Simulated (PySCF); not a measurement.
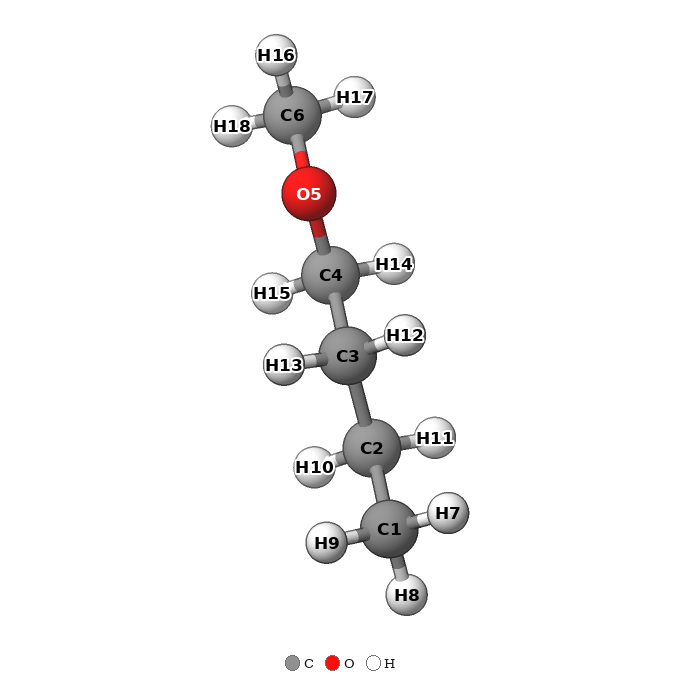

Computed geometry: PBE0-D3(BJ)/def2-SVP optimisation. No frequency run is at hand to confirm it as a minimum.

Estimate the angles C2–C1–H8, C2–C1–H7, C1–C2–C3, C1–C2–H10, C3–C2–H10, C2–C3–C4, C2–C3–H12, C4–C3–H12, C3–C4–O5, C3–C4–H14, O5–C4–H14, C4–O5–C6, O5–C6–H16, O5–C6–H17.

| angle | degrees |
| --- | --- |
| C2–C1–H8 | 111.7 |
| C2–C1–H7 | 111.2 |
| C1–C2–C3 | 113.2 |
| C1–C2–H10 | 109.5 |
| C3–C2–H10 | 109.4 |
| C2–C3–C4 | 113.2 |
| C2–C3–H12 | 110.2 |
| C4–C3–H12 | 108.4 |
| C3–C4–O5 | 109.4 |
| C3–C4–H14 | 110.1 |
| O5–C4–H14 | 110.6 |
| C4–O5–C6 | 113.6 |
| O5–C6–H16 | 108.1 |
| O5–C6–H17 | 112.1 |

The PBE0-D3(BJ)/def2-SVP geometry optimisation behind this (18 atoms in its input) took 37 s of wall time on one thread (processor not recorded).
